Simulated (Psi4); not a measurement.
Run report: C₂H₆O₂, single-point calculation (part 1 of 2)

- system: C₂H₆O₂, multiplicity 3
- method: B3LYP/6-31G*, UKS (Psi4 1.11)

The geometry is that of the parent species in another charge or spin state. The geometry comes from this level: PBE0-D4/def2-TZVP.

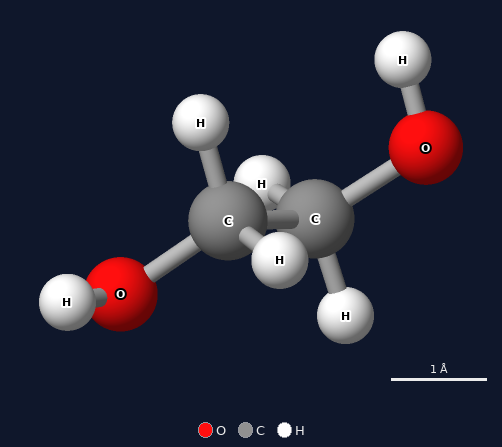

**Figure 1.** The input geometry (ball-and-stick view, seen at a tilt). Bond lengths as drawn: C–C 1.51 Å, C–H 1.09 to 1.10 Å, C–O 1.41 Å and H–O 0.96 Å.

The input (c2h6o2.py)
```python
import psi4

psi4.set_memory(1600000000)
psi4.set_num_threads(1)
psi4.core.set_output_file('psi4.out', False)

m = psi4.geometry("""
0 3
O     -1.732000     0.054800    -0.233100
C     -0.380800     0.456800    -0.281400
C      0.425300    -0.548600     0.513500
O      1.797400    -0.224600     0.528400
H     -2.268700     0.718300    -0.670600
H     -0.233000     1.454800     0.151200
H     -0.009800     0.482600    -1.318200
H      0.244000    -1.555600     0.116200
H      0.091100    -0.540900     1.552900
H      2.149700    -0.348800    -0.356200
units angstrom
symmetry c1
no_reorient
no_com
""")

options = {'basis': '6-31G*', 'reference': 'uks', 'puream': True, 'e_convergence': 1e-09, 'd_convergence': 1e-08, 'scf_type': 'pk', 'dft_radial_points': 99, 'dft_spherical_points': 590, 'maxiter': 200}
psi4.set_options(options)

e, wfn = psi4.energy('b3lyp', molecule=m, return_wfn=True)
psi4.oeprop(wfn, 'WIBERG_LOWDIN_INDICES', 'MULLIKEN_CHARGES', 'DIPOLE')
print(f'b3lyp energy: {e:.10f} Eh')
```

Hardware: 1 thread of Intel Xeon (Sapphire Rapids), 16 GiB of memory available, shared host.

Launched with:
```bash
python c2h6o2.py
```

Output
```
=> Loading Basis Set <=

    Name: 6-31G*
    Role: ORBITAL
    Keyword: BASIS

         ---------------------------------------------------------
                                   SCF
                              UKS Reference
                        1 Threads,   1525 MiB Core
         ---------------------------------------------------------

  ==> Geometry <==

    Molecular point group: c1
    Full point group: C1

    Geometry (in Angstrom), charge = 0, multiplicity = 3:

       Center              X                  Y                   Z               Mass
    ------------   -----------------  -----------------  -----------------  -----------------
         O           -1.732000000000     0.054800000000    -0.233100000000    15.994914619570
         C           -0.380800000000     0.456800000000    -0.281400000000    12.000000000000
         C            0.425300000000    -0.548600000000     0.513500000000    12.000000000000
         O            1.797400000000    -0.224600000000     0.528400000000    15.994914619570
         H           -2.268700000000     0.718300000000    -0.670600000000     1.007825032230
         H           -0.233000000000     1.454800000000     0.151200000000     1.007825032230
         H           -0.009800000000     0.482600000000    -1.318200000000     1.007825032230
         H            0.244000000000    -1.555600000000     0.116200000000     1.007825032230
         H            0.091100000000    -0.540900000000     1.552900000000     1.007825032230
         H            2.149700000000    -0.348800000000    -0.356200000000     1.007825032230

  Running in c1 symmetry.

  Rotational constants: A =      0.96315  B =      0.13275  C =      0.12350 [cm^-1]
  Rotational constants: A =  28874.40950  B =   3979.68272  C =   3702.33778 [MHz]
  Nuclear repulsion =  130.713669437011305

  Charge       = 0
  Multiplicity = 3
  Electrons    = 34
  Nalpha       = 18
  Nbeta        = 16

  ==> Algorithm <==

  SCF Algorithm Type is PK.
  DIIS enabled.
  MOM disabled.
  Fractional occupation disabled.
  Guess Type is SAD.
  Energy threshold   = 1.00e-09
  Density threshold  = 1.00e-08
  Integral threshold = 1.00e-12

  ==> Primary Basis <==

  Basis Set: 6-31G*
    Blend: 6-31G*
    Number of shells: 36
    Number of basis functions: 68
    Number of Cartesian functions: 72
    Spherical Harmonics?: true
    Max angular momentum: 2

  ==> DFT Potential <==

   => LibXC <=

    Version 7.1.2

   => Composite Functional: B3LYP <=

    B3LYP Hyb-GGA Exchange-Correlation Functional

    Deriv               =              1
    GGA                 =           TRUE
    Meta                =          FALSE

    Exchange Hybrid     =           TRUE
    MP2 Hybrid          =          FALSE

   => Exchange Functionals <=

    0.0800   Slater exchange
    0.7200         Becke 88

   => Exact (HF) Exchange <=

    0.2000               HF

   => Correlation Functionals <=

    0.1900   Vosko, Wilk & Nusair (VWN5_RPA)
    0.8100   Lee, Yang & Parr

   => LibXC Density Thresholds  <==

    XC_HYB_GGA_XC_B3LYP:  1.00E-15

   => Molecular Quadrature <=

    Radial Scheme          =       TREUTLER
    Pruning Scheme         =           NONE
    Nuclear Scheme         =       TREUTLER

    Blocking Scheme        =         OCTREE
    BS radius alpha        =              1
    Pruning alpha          =              1
    Radial Points          =             99
    Spherical Points       =            590
    Total Points           =         548665
    Total Blocks           =           3923
    Max Points             =            256
    Max Functions          =             67
    Weights Tolerance      =       1.00E-15

  ==> Integral Setup <==

  Using in-core PK algorithm.
   Calculation information:
      Number of atoms:                  10
      Number of AO shells:              36
      Number of primitives:             84
      Number of atomic orbitals:        72
      Number of basis functions:        68

      Integral cutoff                 1.00e-12
      Number of threads:                 1

  Performing in-core PK
  Using 5506062 doubles for integral storage.
  We computed 211458 shell quartets total.
  Whereas there are 222111 unique shell quartets.

  ==> DiskJK: Disk-Based J/K Matrices <==

    J tasked:                  Yes
    K tasked:                  Yes
    wK tasked:                  No
    Memory [MiB]:              183
    Schwarz Cutoff:          1E-12

  Cached 100.0% of DFT collocation blocks in 0.939 [GiB].

  Minimum eigenvalue in the overlap matrix is 5.5221067111E-03.
  Reciprocal condition number of the overlap matrix is 1.1147534257E-03.
    Using symmetric orthogonalization.

  ==> Pre-Iterations <==

  SCF Guess: Superposition of Atomic Densities via on-the-fly atomic UHF (no occupation information).

   -------------------------
    Irrep   Nso     Nmo
   -------------------------
     A         68      68
   -------------------------
    Total      68      68
   -------------------------

  ==> Iterations <==

                        Total Energy        Delta E     RMS |[F,P]|

   @UKS iter SAD:  -229.70705058186917   -2.29707e+02   0.00000e+00
   @UKS iter   1:  -229.61857805680847    8.84725e-02   1.17412e-02 DIIS/ADIIS
   @UKS iter   2:  -228.77819337191269    8.40385e-01   2.17157e-02 DIIS/ADIIS
   @UKS iter   3:  -229.65976151610855   -8.81568e-01   1.01803e-02 DIIS/ADIIS
   @UKS iter   4:  -229.74068667474742   -8.09252e-02   8.46680e-03 DIIS/ADIIS
   @UKS iter   5:  -229.89331655419858   -1.52630e-01   4.55320e-03 DIIS/ADIIS
   @UKS iter   6:  -229.92776254429506   -3.44460e-02   3.06137e-03 DIIS/ADIIS
   @UKS iter   7:  -229.94240730583425   -1.46448e-02   2.11569e-03 DIIS/ADIIS
   @UKS iter   8:  -229.95399667850126   -1.15894e-02   9.59904e-04 DIIS/ADIIS
   @UKS iter   9:  -229.95617748395452   -2.18081e-03   4.93299e-04 DIIS/ADIIS
   @UKS iter  10:  -229.95703057200703   -8.53088e-04   1.31800e-04 DIIS/ADIIS
   @UKS iter  11:  -229.95718289929502   -1.52327e-04   5.79372e-05 DIIS
   @UKS iter  12:  -229.95722824793819   -4.53486e-05   4.26067e-05 DIIS
   @UKS iter  13:  -229.95726994543057   -4.16975e-05   2.84053e-05 DIIS
   @UKS iter  14:  -229.95729961595202   -2.96705e-05   3.41154e-05 DIIS
   @UKS iter  15:  -229.95731408848900   -1.44725e-05   1.82091e-05 DIIS
   @UKS iter  16:  -229.95731458216017   -4.93671e-07   8.05806e-06 DIIS
   @UKS iter  17:  -229.95731495389978   -3.71740e-07   9.26001e-07 DIIS
   @UKS iter  18:  -229.95731497685384   -2.29541e-08   6.80710e-07 DIIS
   @UKS iter  19:  -229.95731498054386   -3.69002e-09   2.99555e-07 DIIS
   @UKS iter  20:  -229.95731498068687   -1.43018e-10   2.87705e-07 DIIS
   @UKS iter  21:  -229.95731498095023   -2.63356e-10   3.49050e-08 DIIS
   @UKS iter  22:  -229.95731498094142    8.81073e-12   7.67438e-08 DIIS
   @UKS iter  23:  -229.95731498095947   -1.80478e-11   4.76483e-09 DIIS
  Energy and wave function converged.

  ==> Post-Iterations <==

   Electrons on quadrature grid:
      Nalpha   =   18.0000004308 ; deviation = 4.308e-07
      Nbeta    =   16.0000002116 ; deviation = 2.116e-07
      Ntotal   =   34.0000006424 ; deviation = 6.424e-07

   @Spin Contamination Metric:   3.367967819E-03
   @S^2 Expected:                2.000000000E+00
   @S^2 Observed:                2.003367968E+00
   @S   Expected:                1.000000000E+00
   @S   Observed:                1.000000000E+00

    Orbital Energies [Eh]
    ---------------------

    Alpha Occupied:

       1A    -19.281961     2A    -19.147578     3A    -10.260185
       4A    -10.236595     5A     -1.146021     6A     -1.034439
       7A     -0.779981     8A     -0.652977     9A     -0.599246
      10A     -0.551577    11A     -0.513942    12A     -0.488901
      13A     -0.443593    14A     -0.415165    15A     -0.391635
      16A     -0.342270    17A     -0.286199    18A     -0.020499

    Alpha Virtual:

      19A      0.054721    20A      0.114609    21A      0.119569
      22A      0.138478    23A      0.152573    24A      0.178839
      25A      0.222667    26A      0.234533    27A      0.491783
      28A      0.538268    29A      0.541429    30A      0.550705
      31A      0.631710    32A      0.670678    33A      0.749382
      34A      0.786868    35A      0.800796    36A      0.827612
      37A      0.862009    38A      0.864209    39A      0.906880
      40A      0.935640    41A      0.951810    42A      0.981176
      43A      1.041241    44A      1.107788    45A      1.191330
      46A      1.329442    47A      1.410624    48A      1.434774
      49A      1.581719    50A      1.606413    51A      1.625089
      52A      1.671633    53A      1.783953    54A      1.794350
      55A      1.924839    56A      1.953189    57A      2.018764
      58A      2.037599    59A      2.132878    60A      2.228661
      61A      2.279266    62A      2.386980    63A      2.401523
      64A      2.447550    65A      2.528953    66A      2.585542
      67A      2.817344    68A      2.853238

    Beta Occupied:

       1A    -19.253190     2A    -19.145401     3A    -10.258041
       4A    -10.236571     5A     -1.078871     6A     -1.028661
       7A     -0.762485     8A     -0.643659     9A     -0.571439
      10A     -0.523330    11A     -0.484798    12A     -0.467177
      13A     -0.414538    14A     -0.396114    15A     -0.339439
      16A     -0.279758

    Beta Virtual:

      17A     -0.229555    18A      0.057245    19A      0.079380
      20A      0.122255    21A      0.140267    22A      0.148548
      23A      0.181271    24A      0.185273    25A      0.229971
      26A      0.242432    27A      0.500201    28A      0.549488
      29A      0.551764    30A      0.560423    31A      0.639070
      32A      0.688543    33A      0.778747    34A      0.791278
      35A      0.817166    36A      0.842650    37A      0.868857
      38A      0.873763    39A      0.940970    40A      0.958130
      41A      0.966279    42A      1.008568    43A      1.050755
      44A      1.118681    45A      1.204960    46A      1.340880
      47A      1.420316    48A      1.448427    49A      1.592087
      50A      1.630267    51A      1.662945    52A      1.685128
      53A      1.794642    54A      1.808944    55A      1.930432
      56A      1.977343    57A      2.032907    58A      2.049257
      59A      2.141612    60A      2.244462    61A      2.291483
      62A      2.398410    63A      2.432725    64A      2.458012
      65A      2.538356    66A      2.592762    67A      2.833531
      68A      2.856537

    Final Occupation by Irrep:
              A
    DOCC [    16 ]
    SOCC [     2 ]
    NA   [    18 ]
    NB   [    16 ]

  @UKS Final Energy:  -229.95731498095947

   => Energetics <=

    Nuclear Repulsion Energy =            130.7136694370113048
    One-Electron Energy =                -571.2867522781598382
    Two-Electron Energy =                 235.0886180826200871
    DFT Exchange-Correlation Energy =     -24.4728502224309850
    Empirical Dispersion Energy =           0.0000000000000000
    VV10 Nonlocal Energy =                  0.0000000000000000
    Total Energy =                       -229.9573149809594668
```

The Psi4 run behind this (10 atoms in its input) took 37 s of wall time on one thread of Intel Xeon Platinum 8488C (Sapphire Rapids). The machine was shared with other jobs.
